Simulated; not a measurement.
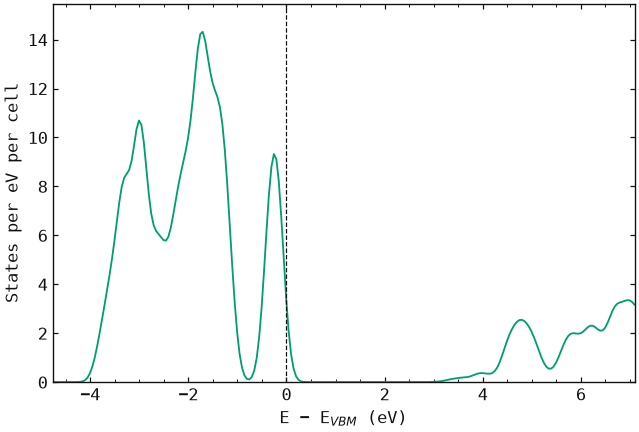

Density of states. Energies are counted from the top of the valence band. The curve is built from the levels of the k mesh with Gaussians 0.3 eV wide, which also blur the band edges.

This input was run:

```
crystal:
  lattice:
    - [4.1519549875, 0.0, 0.0]
    - [-2.0759774938, 3.5956984946, 0.0]
    - [0.0, 0.0, 10.0250477645]
  atoms:
    - { symbol: Na, position: [0.3333333333, 0.6666666667, 0.8299547593] }
    - { symbol: Na, position: [0.6666666667, 0.3333333333, 0.1700452407] }
    - { symbol: Ag, position: [0.0, 0.0, 0.5] }
    - { symbol: Br, position: [0.3333333333, 0.6666666667, 0.3396221789] }
    - { symbol: Br, position: [0.6666666667, 0.3333333333, 0.6603778211] }
    - { symbol: Br, position: [0.0, 0.0, 0.0] }
kpoints:
  mp_grid: { grid: [12, 12, 4] }
  band_path:
    path:
      - [0.0, 0.0, 0.0]
      - [0.5, 0.0, 0.0]
      - [0.3333333333, 0.3333333333, 0.0]
      - [0.0, 0.0, 0.5]
      - [0.5, 0.0, 0.5]
      - [0.3333333333, 0.3333333333, 0.5]
    npoints: 1
hamiltonian:
  xc: r2scan
  dispersion: rvv10
scf:
  occupations: { method: fermi_dirac, width: 0.03 }
  n_extra_bands: 5
output:
  forces: true
  stress: true
  eigenvalues: true
```

Run as:
```bash
dft run input.yaml --threads 2 --pin off --max-ram 2211MiB --backend cpu --events-out ev --progress --plain --runs-dir out
```

> Metal or insulator, going by the density of states?

There is a gap; over the k points computed it is 3.09 eV.

> Where is the tallest peak of the filled states in the window?

Within the window shown, the tallest peak of the filled states lies 1.7 eV under the valence-band top, at about 14 states per eV and cell.

> How wide is the upper valence band?

The upper group of valence states starts about 3.9 eV under the valence-band top, with a gap beneath it; it holds about 28 electrons a cell.

The r2SCAN+rVV10 single point behind this (6 atoms in its input) took 28 s (wall time) on 2 threads of Arm Neoverse V2. The host was shared, and the program was a development build.
